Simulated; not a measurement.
# BN: the best doping with holes

BN, hexagonal, space group P6₃mc (No. 186), with a = 2.542 Å and c = 4.205 Å, at 300 K. The bands were computed in Quantum ESPRESSO with PBEsol on 18 × 18 × 8 k-points. The curves assume rigid bands and one relaxation time τ for all carriers.

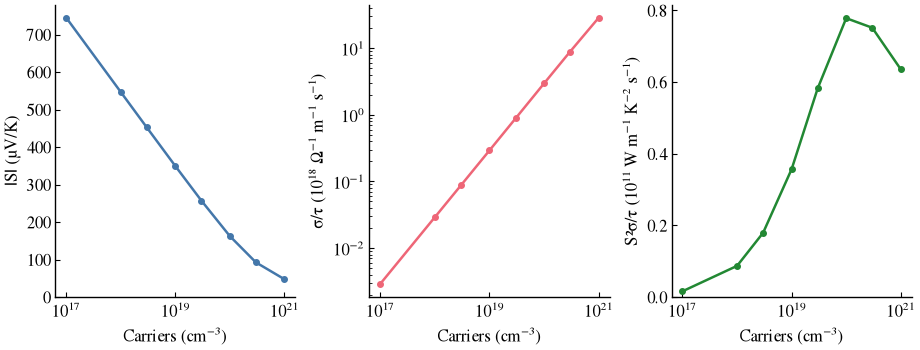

More holes conduct better but lower |S|; S²σ weighs the two. Of the dopings shown, 10²⁰ cm⁻³ gives the largest S²σ/τ, 7.78 × 10¹⁰ W m⁻¹ K⁻² s⁻¹, with |S| = 163 µV/K. To turn this into a power factor one needs τ, which these bands don't give: with τ = 10 fs it would be 7.8 µW cm⁻¹ K⁻². Dopants may not dissolve in such amounts. BN usually takes another structure.

Wall times in the study that this comes from, which may hold more runs than are used here (Quantum ESPRESSO's pw.x, PBEsol, BN, 4 atoms, cutoff 45 Ry), all on 4 MPI ranks of Arm Neoverse V1, shared host:

| run | k-mesh | dense mesh | runs | wall time |
| --- | --- | --- | --- | --- |
| SCF | 9×9×4 | – | 1 | 2.5 s |
| cell relaxation | 9×9×6 | – | 1 | 11 s |
| SCF | 9×9×6 | – | 1 | 3.7 s |
| states at fixed density | 18×18×8 | 18×18×8 | 1 | 6.9 s |
| bands at fixed density | – | – | 2 | 3.3 to 4.8 s each |

Each time is that of one step. Some steps read the files of earlier runs, which need not all be listed here.

[This study's Quantum ESPRESSO runs used version 7.5.]
